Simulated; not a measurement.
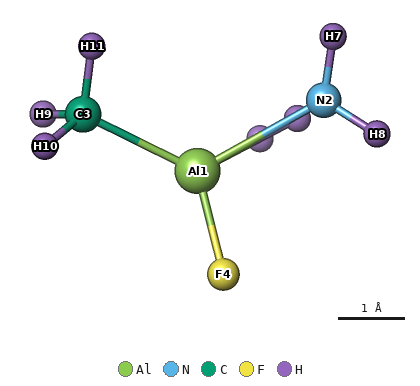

**Figure 1.** The starting structure (ball-and-stick view, seen at a tilt; atoms are numbered from 1 in the order of the input). Sticks mark near contacts.

**CH7AlFN: geometry relaxation**

CH7AlFN, computed with RKS r2SCAN/def2-SVP.

The input holds or restrains some coordinates. It belongs to a series of runs on one base structure; here: pulled along the bonds that form and break, towards end A. Figures and captions count atoms from 1; the log counts them from 0 in places.

Input file:
```yaml
crystal:
  periodic: [false, false, false]
  atoms:
    - { symbol: Al, position_ang: [-0.4926, 0.4361, 0.217] }
    - { symbol: "N", position_ang: [1.5089, -0.068, 1.0781] }
    - { symbol: C, position_ang: [-0.9574, 0.0484, -1.6661] }
    - { symbol: F, position_ang: [-1.0189, 1.6891, 1.1519] }
    - { symbol: H, position_ang: [0.4357, -0.7936, 1.445] }
    - { symbol: H, position_ang: [-0.4926, -1.1263, 1.4696] }
    - { symbol: H, position_ang: [2.2674, -0.5773, 0.6461] }
    - { symbol: H, position_ang: [1.8939, 0.5122, 1.8119] }
    - { symbol: H, position_ang: [-1.8194, -0.6182, -1.7448] }
    - { symbol: H, position_ang: [-1.1961, 0.9496, -2.238] }
    - { symbol: H, position_ang: [-0.1289, -0.4519, -2.1708] }
basis:
  gaussian: { orbitals: def2-SVP }
hamiltonian:
  xc: r2scan
relax:
  f_tol: 0.15
  max_steps: 25
  restrain:
    - { distance: [0, 5], at: 2.82, k: 30.0 }
    - { distance: [4, 1], at: 2.32, k: 30.0 }
    - { distance: [0, 1], at: 1.92, k: 30.0 }
    - { distance: [4, 5], at: 0.62, k: 30.0 }
output:
  orbitals: {}
```

Run as:
```bash
dft run input.yaml --threads 2 --pin off --max-ram 3072MiB --backend cpu --events-out ev --progress --plain --runs-dir out
```

What the program printed:
```
The last accepted step is kept in [file] (removed where the run ends without a failure and the disk answers)
Engine: dft, x86_64-unknown-linux-gnu
Functional definition: r2SCAN
  parameter k0 = 0.174
  parameter k1 = 0.065
  parameter a1 = 4.9479
  exchange = r2scan_x(k0 = k0, k1 = k1, a1 = a1)
  correlation = r2scan_c
1077 factors; their error is unknown
mean field evaluation 1: about -11933.4010 eV, gradient 7.9e1 eV
mean field evaluation 2: about -11909.0165 eV, gradient 1.2e2 eV
mean field evaluation 4: about -11946.5509 eV, gradient 8.3e0 eV
mean field evaluation 8: about -11946.7250 eV, gradient 1.3e-1 eV
mean field evaluation 16: about -11946.6731 eV, gradient 6.0e-5 eV
mean field -11946.67307052 eV, -439.0321375959 hartree, gradient 1.1e-5 eV, S^2 0.000000; 0 other end points of the search recorded, 0 dependent functions left out
the calculation of the forces begins
reference -11946.67308280 eV, -439.0321380471 hartree; 21, 21 occupied and 74, 74 virtual orbitals, 1077 factors
relax step   1: F+E_penalty+E_count = -11946.67307052 eV  Δ(F+E_penalty+E_count) = +0.000e0 eV  max|allowed force component| = 2.309e0 eV/Å  E_restraint = 27.75756354 eV  max|allowed force component, restraints' pulls added| = 3.236e1 eV/Å  Δτ_max = 0.0000 Å  (29 SCF iters, accepted)
  distance Al 0 - H 5 = 2.0025 Å
  distance H 4 - N 1 = 1.3464 Å
  distance Al 0 - N 1 = 2.2364 Å
  distance H 4 - H 5 = 0.9864 Å
these checks for a lower state are left out or cut short: starts, cluster_reference, orbital_swaps, neighbouring_geometries, increment
1077 factors; their error is unknown
mean field -11946.50781799 eV, -439.0260646774 hartree, gradient 9.3e-6 eV, S^2 0.000000; 0 other end points of the search recorded, 0 dependent functions left out
[... from here on the field's lines of each further geometry are left out, up to the last ...]
relax step   2: F+E_penalty+E_count = -11946.50781799 eV  Δ(F+E_penalty+E_count) = +1.653e-1 eV  max|allowed force component| = 3.116e0 eV/Å  E_restraint = 13.03861225 eV  max|allowed force component, restraints' pulls added| = 2.047e1 eV/Å  Δτ_max = 0.1934 Å  (34 SCF iters, accepted)
relax step   3: F+E_penalty+E_count = -11946.76931109 eV  Δ(F+E_penalty+E_count) = -2.615e-1 eV  max|allowed force component| = 3.298e0 eV/Å  E_restraint = 3.81938415 eV  max|allowed force component, restraints' pulls added| = 8.114e0 eV/Å  Δτ_max = 0.1947 Å  (35 SCF iters, accepted)
relax step   4: F+E_penalty+E_count = -11947.26121900 eV  Δ(F+E_penalty+E_count) = -4.919e-1 eV  max|allowed force component| = 3.892e0 eV/Å  E_restraint = 0.08010127 eV  max|allowed force component, restraints' pulls added| = 2.700e0 eV/Å  Δτ_max = 0.1940 Å  (35 SCF iters, accepted)
relax step   5: F+E_penalty+E_count = -11947.63354260 eV  Δ(F+E_penalty+E_count) = -3.723e-1 eV  max|allowed force component| = 1.297e0 eV/Å  E_restraint = 0.29543818 eV  max|allowed force component, restraints' pulls added| = 1.951e0 eV/Å  Δτ_max = 0.1942 Å  (35 SCF iters, accepted)
relax step   6: F+E_penalty+E_count = -11947.74759027 eV  Δ(F+E_penalty+E_count) = -1.140e-1 eV  max|allowed force component| = 1.335e0 eV/Å  E_restraint = 0.41616171 eV  max|allowed force component, restraints' pulls added| = 4.490e0 eV/Å  Δτ_max = 0.1937 Å  (30 SCF iters, rejected (line search))
relax step   7: F+E_penalty+E_count = -11947.70038293 eV  Δ(F+E_penalty+E_count) = -6.684e-2 eV  max|allowed force component| = 1.587e0 eV/Å  E_restraint = 0.20303718 eV  max|allowed force component, restraints' pulls added| = 6.861e-1 eV/Å  Δτ_max = 0.0969 Å  (29 SCF iters, accepted)
relax step   8: F+E_penalty+E_count = -11947.72176117 eV  Δ(F+E_penalty+E_count) = -2.138e-2 eV  max|allowed force component| = 1.826e0 eV/Å  E_restraint = 0.18715197 eV  max|allowed force component, restraints' pulls added| = 4.128e-1 eV/Å  Δτ_max = 0.0998 Å  (30 SCF iters, accepted)
the calculation of the forces begins
reference -11947.74168358 eV, -439.0714084013 hartree; 21, 21 occupied and 74, 74 virtual orbitals, 1077 factors
relax step   9: F+E_penalty+E_count = -11947.74167160 eV  Δ(F+E_penalty+E_count) = -1.991e-2 eV  max|allowed force component| = 2.246e0 eV/Å  E_restraint = 0.17007503 eV  max|allowed force component, restraints' pulls added| = 1.229e-1 eV/Å  Δτ_max = 0.1500 Å  (27 SCF iters, accepted)
  distance Al 0 - H 5 = 2.8221 Å
  distance H 4 - N 1 = 2.3283 Å
  distance Al 0 - N 1 = 1.8602 Å
  distance H 4 - H 5 = 0.7077 Å
1077 factors; their error is unknown
mean field evaluation 96: about -11947.7417 eV, gradient 5.2e-5 eV
```

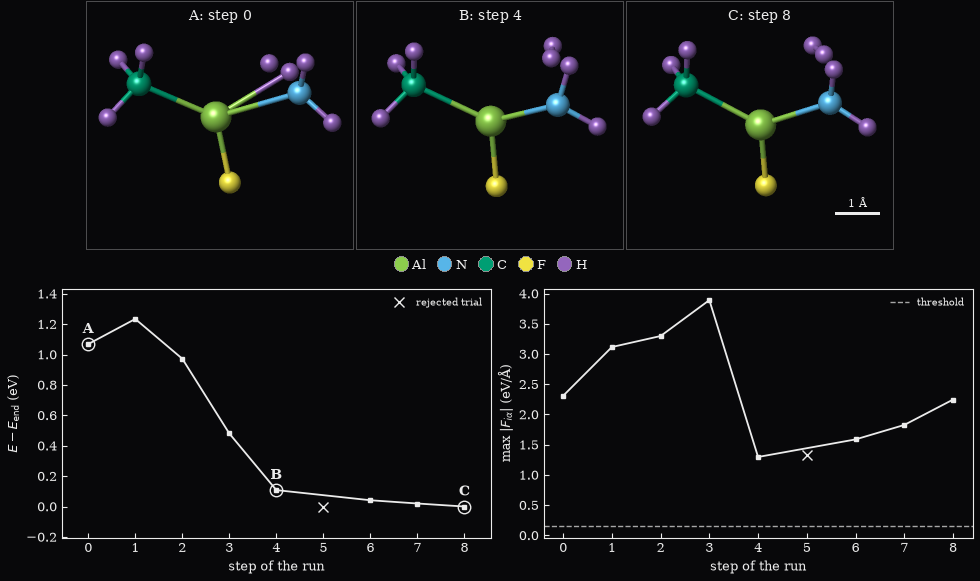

**Figure 2.** Frames of the restrained relaxation (ball-and-stick view, seen at a tilt) above the curves, on which the letters mark them (the first geometry is step 0 here and step 1 in the log).

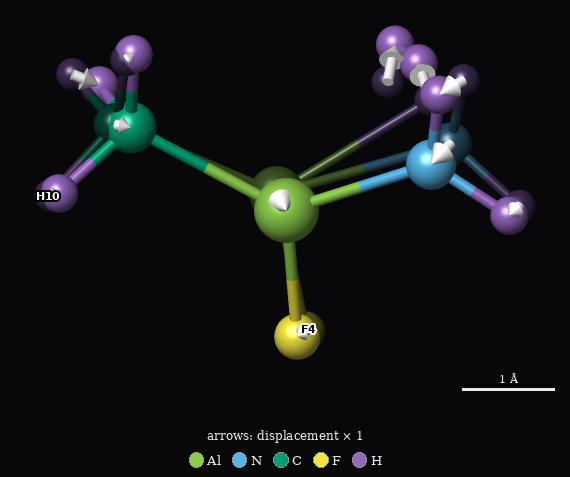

**Figure 3.** Start (faint) and end (solid) with the displacements as white arrows, at true length (ball-and-stick view, seen at a tilt). The two geometries are laid on each other by the best rigid fit. The atom that moves furthest after the best rigid fit is H5 (0.74 Å). Largest moves by element: H 0.74 Å, Al 0.45 Å, N 0.37 Å, C 0.18 Å, F 0.14 Å. Among the contacts that change: Al1–H5 1.970 → 2.459 Å, Al1–N2 2.236 → 1.860 Å, H5–H6 0.986 → 0.708 Å, Al1–C3 1.978 → 1.932 Å. New bonds form: H5–H6 (0.99 → 0.71 Å). Among the angles that change: N2–Al1–F4 103.8° → 114.8°, C3–Al1–F4 127.8° → 120.4°, Al1–N2–H8 119.4° → 124.2°. The energy falls by 1.069 eV in 8 geometry steps. Largest force component: 2.3 eV/Å at the start, 2.2 eV/Å at the end. The line search rejected the trial step at point 5 (counted from 0) and went back. (Atoms are counted from 1 in the order of the input.)

```
mean field -11947.74167160 eV, -439.0714079611 hartree, gradient 2.2e-5 eV, S^2 0.000000; 1 other end points of the search recorded, 0 dependent functions left out
the calculation of the forces begins
reference -11947.74168358 eV, -439.0714084013 hartree; 21, 21 occupied and 74, 74 virtual orbitals, 1077 factors
Total energy: -11947.74168358 eV, -439.0714084013 hartree
Atom 0 at    -0.135824     0.691710     0.134500 Å, force     1.665003    -0.411867     0.660265 eV/Å
Atom 1 at     1.518627     0.227802     0.847235 Å, force    -1.300948     0.598861    -0.721382 eV/Å
Atom 2 at    -0.817081     0.066642    -1.561946 Å, force     0.018134    -0.052064    -0.034954 eV/Å
Atom 3 at    -1.007980     1.784749     1.044526 Å, force    -0.050344     0.020962     0.066415 eV/Å
Atom 4 at    -0.080203    -1.299437     1.576835 Å, force     2.046979     0.948430    -0.226237 eV/Å
Atom 5 at    -0.709271    -1.613167     1.658591 Å, force    -2.245800    -1.106780     0.286052 eV/Å
Atom 6 at     2.209881    -0.358363     0.387532 Å, force    -0.047562     0.022089    -0.009813 eV/Å
Atom 7 at     1.928019     0.662776     1.670545 Å, force    -0.059700    -0.017068    -0.041678 eV/Å
Atom 8 at    -1.718589    -0.557183    -1.437079 Å, force     0.002021     0.009230     0.002619 eV/Å
Atom 9 at    -1.109798     0.921217    -2.195564 Å, force    -0.008194    -0.011673     0.001374 eV/Å
Atom 10 at    -0.077780    -0.526646    -2.125275 Å, force    -0.019591    -0.000119     0.017338 eV/Å
Dipole moment:     0.294462    -0.256893    -0.205957 e Å
```

Trajectory as extended XYZ (Å, eV, eV/Å), 9 frames, from step=1 to step=9:
```
11
Properties=species:S:1:pos:R:3:forces:R:3 step=1 energy=-11946.67307
Al   -0.4926    0.4361    0.2170    1.8910  -1.9380   0.7614
N     1.5089   -0.0680    1.0781   -2.3091   0.3114  -0.7509
C    -0.9574    0.0484   -1.6661    0.2117   0.2323   0.7682
F    -1.0189    1.6891    1.1519   -0.2550   0.5638   0.1895
H     0.4357   -0.7936    1.4450    1.2700   0.2843  -0.0158
H    -0.4926   -1.1263    1.4696   -1.0903   0.4992  -0.7392
H     2.2674   -0.5773    0.6461    0.2254  -0.2328  -0.3471
H     1.8939    0.5122    1.8119    0.0576   0.3537   0.2863
H    -1.8194   -0.6182   -1.7448   -0.2920  -0.2034   0.0884
H    -1.1961    0.9496   -2.2380   -0.0316   0.2955  -0.0857
H    -0.1289   -0.4519   -2.1708    0.3224  -0.1661  -0.1551
11
Properties=species:S:1:pos:R:3:forces:R:3 step=2 energy=-11946.50782
Al   -0.4026    0.5306    0.1537    3.1157  -1.3608   1.1891
N     1.5377    0.0329    0.9979   -2.1027   0.6817  -1.2023
C    -0.9551    0.0512   -1.6654    0.1071   0.0067   0.5846
F    -1.0215    1.6962    1.1532   -0.2945   0.1934   0.0396
H     0.2744   -0.8913    1.4878    0.5727   0.1221  -0.0470
H    -0.4603   -1.2414    1.5698   -1.3174  -0.1786  -0.1898
H     2.2726   -0.5762    0.6424   -0.0965   0.1129  -0.2946
H     1.8987    0.5183    1.8143   -0.0474   0.3230  -0.0119
H    -1.8207   -0.6191   -1.7420   -0.1547  -0.0600   0.1658
H    -1.1966    0.9518   -2.2394   -0.0355   0.2556  -0.1062
H    -0.1266   -0.4529   -2.1723    0.2532  -0.0961  -0.1273
11
Properties=species:S:1:pos:R:3:forces:R:3 step=3 energy=-11946.76931
Al   -0.2847    0.6175    0.1062    3.0818  -0.9575   1.3690
N     1.5754    0.1611    0.8957   -1.4153   0.5616  -0.9733
C    -0.9517    0.0516   -1.6576    0.2836   0.1346   0.4381
F    -1.0242    1.6920    1.1514   -0.0712  -0.0934  -0.2456
H     0.1396   -1.0141    1.5559    2.6167   1.2739  -0.3880
H    -0.4727   -1.3401    1.6500   -3.2980  -1.7198   0.5334
H     2.2660   -0.5714    0.6379   -0.8162   0.6400  -0.1908
H     1.8949    0.5227    1.8109   -0.4979   0.0630  -0.6504
H    -1.8214   -0.6188   -1.7380   -0.0375   0.0402   0.3307
H    -1.1967    0.9530   -2.2391   -0.0008   0.1039  -0.0737
H    -0.1245   -0.4533   -2.1734    0.1550  -0.0466  -0.1494
11
Properties=species:S:1:pos:R:3:forces:R:3 step=4 energy=-11947.26122
Al   -0.1215    0.7019    0.0678    0.9774  -0.7287   1.1053
N     1.5941    0.3018    0.7760   -0.2191  -0.4683   0.3493
C    -0.9233    0.0627   -1.6378    0.4888   0.3049   0.1984
F    -1.0097    1.6784    1.1287    0.3695  -0.2177  -0.5237
H     0.0552   -1.1604    1.6514    3.6057   1.8316  -0.6165
H    -0.5321   -1.4716    1.7519   -3.8920  -2.1008   0.7302
H     2.2046   -0.5384    0.6130   -0.9623   1.0316  -0.4294
H     1.8455    0.5293    1.7697   -0.6513   0.2229  -1.1471
H    -1.8064   -0.6036   -1.6996    0.1727   0.1615   0.5309
H    -1.1890    0.9535   -2.2373    0.0607  -0.0189  -0.0199
H    -0.1174   -0.4534   -2.1837    0.0501  -0.0181  -0.1775
11
Properties=species:S:1:pos:R:3:forces:R:3 step=5 energy=-11947.63354
Al   -0.1746    0.5969    0.1520    1.2967   0.8344   0.5241
N     1.5603    0.3007    0.7683   -0.2848  -0.3029   0.3352
C    -0.8515    0.0679   -1.6060   -0.0355  -0.1706   0.1302
F    -0.9819    1.8045    1.0537    0.3701  -0.8423  -0.4467
H    -0.0632   -1.1945    1.5012    0.5792   0.1981  -0.0718
H    -0.5708   -1.6315    1.8362   -0.7193  -0.4356   0.2336
H     2.2113   -0.4797    0.5246   -0.8679   0.8387   0.0255
H     1.8523    0.6216    1.7199   -0.4461  -0.1957  -1.0156
H    -1.7552   -0.5733   -1.5512    0.1867   0.1036  -0.0177
H    -1.1365    0.9587   -2.1974    0.0156  -0.0232   0.1657
H    -0.0902   -0.4712   -2.2015   -0.0948  -0.0045   0.1376
11
Properties=species:S:1:pos:R:3:forces:R:3 step=6 energy=-11947.74759 accepted=F
Al   -0.1517    0.6631    0.1065    1.3349   0.0733   1.0040
N     1.5523    0.2852    0.7742   -0.9274   0.1550  -0.2418
C    -0.8480    0.0718   -1.6114    0.0912  -0.0005   0.0885
F    -1.0136    1.7593    1.0782    0.3638  -0.5292  -0.4706
H     0.0374   -1.2510    1.6569   -0.4198  -0.1890   0.0090
H    -0.6600   -1.5845    1.7442    0.2054   0.0556   0.0242
H     2.1996   -0.4608    0.4883   -0.4293   0.4059  -0.0702
H     1.8544    0.6116    1.7015   -0.2257  -0.0218  -0.4456
H    -1.7485   -0.5639   -1.5396    0.0620   0.0622   0.0621
H    -1.1305    0.9562   -2.2094   -0.0124  -0.0324   0.0015
H    -0.0912   -0.4870   -2.1895   -0.0427   0.0209   0.0389
11
Properties=species:S:1:pos:R:3:forces:R:3 step=7 energy=-11947.70038
Al   -0.1318    0.6074    0.1081    1.5068   0.2844   0.8380
N     1.5694    0.2758    0.7824   -1.1320   0.2424  -0.3832
C    -0.8332    0.0661   -1.5966    0.0112  -0.1287  -0.0962
F    -1.0146    1.7373    0.9920    0.1910  -0.2859  -0.0845
H    -0.0783   -1.1894    1.5295    1.4346   0.8388  -0.5092
H    -0.6034   -1.5948    1.8071   -1.5872  -1.0774   0.6570
H     2.2066   -0.4781    0.5163   -0.2461   0.2312  -0.0603
H     1.8536    0.6280    1.7007   -0.1204  -0.0440  -0.2700
H    -1.7219   -0.5819   -1.4925    0.0636   0.0382  -0.0699
H    -1.1580    0.9835   -2.1224    0.0110  -0.1309  -0.0312
H    -0.0885   -0.4539   -2.2248   -0.1325   0.0318   0.0096
11
Properties=species:S:1:pos:R:3:forces:R:3 step=8 energy=-11947.72176
Al   -0.1185    0.6673    0.1154    1.5273  -0.1299   0.7650
N     1.5654    0.2794    0.8047   -1.2560   0.4174  -0.5134
C    -0.8271    0.0539   -1.5700    0.0236   0.0508  -0.0425
F    -1.0059    1.7740    1.0130    0.1355  -0.1523  -0.0624
H    -0.0841   -1.2217    1.4772    1.6625   0.9198  -0.5048
H    -0.6418   -1.5986    1.7150   -1.8264  -1.1394   0.6375
H     2.2005   -0.4577    0.4995   -0.1655   0.1700  -0.0439
H     1.8770    0.6391    1.7079   -0.0716  -0.0426  -0.1847
H    -1.7130   -0.5901   -1.4430    0.0071  -0.0066   0.0028
H    -1.1609    0.9442   -2.1341    0.0106  -0.1030  -0.0560
H    -0.0917   -0.4896   -2.1857   -0.0469   0.0159   0.0023
11
Properties=species:S:1:pos:R:3:forces:R:3 step=9 energy=-11947.74167
Al   -0.1358    0.6917    0.1345    1.6650  -0.4119   0.6603
N     1.5186    0.2278    0.8472   -1.3009   0.5989  -0.7214
C    -0.8171    0.0666   -1.5619    0.0181  -0.0521  -0.0350
F    -1.0080    1.7847    1.0445   -0.0503   0.0210   0.0664
H    -0.0802   -1.2994    1.5768    2.0470   0.9484  -0.2262
H    -0.7093   -1.6132    1.6586   -2.2458  -1.1068   0.2861
H     2.2099   -0.3584    0.3875   -0.0476   0.0221  -0.0098
H     1.9280    0.6628    1.6705   -0.0597  -0.0171  -0.0417
H    -1.7186   -0.5572   -1.4371    0.0020   0.0092   0.0026
H    -1.1098    0.9212   -2.1956   -0.0082  -0.0117   0.0014
H    -0.0778   -0.5266   -2.1253   -0.0196  -0.0001   0.0173
```

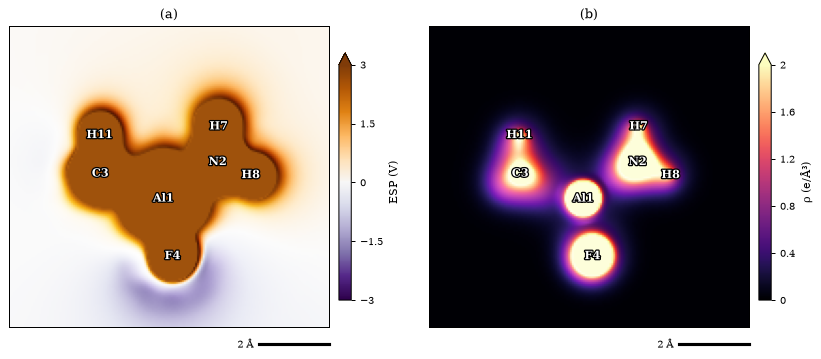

**Figure 4.** (a) molecular electrostatic potential; (b) electron density on the plane of atoms N2, Al1 and C3. The section cuts through Al, N, C, F and H sites. Al–F (1.67 Å): ρ at the midpoint is about 0.78 e/Å³. Al–N (1.86 Å): ρ at the midpoint is about 0.72 e/Å³. N–H (1.02 Å): ρ at the midpoint is about 2.7 e/Å³, with its minimum of 2.2 e/Å³ about 0.8 Å from N.

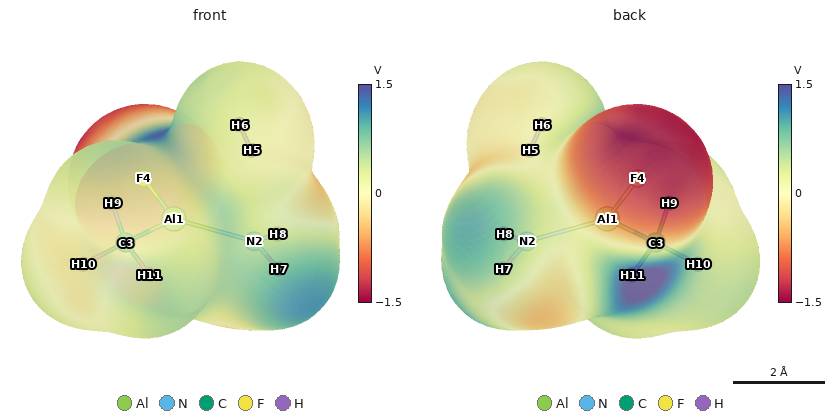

**Figure 5.** The electrostatic potential painted on the density surface at 0.001 e/bohr³, seen at a tilt and from behind; the colour scale runs from red (negative) to blue (positive).

Key numbers:

| quantity | value |
| --- | --- |
| outcome | converged under the restraints of the input |
| total energy | −11947.7417 eV |
| mean-field energy | −11947.7417 eV |
| largest force (length of the vector) at the end, held atoms and coordinates included | 2.520 eV/Å |
| hardware | 2 threads of Intel Xeon (Sapphire Rapids), 16 GiB of memory available, shared host |
| wall time | 19 s (CPU time 36 s) |
| peak memory | 0.19 GiB |
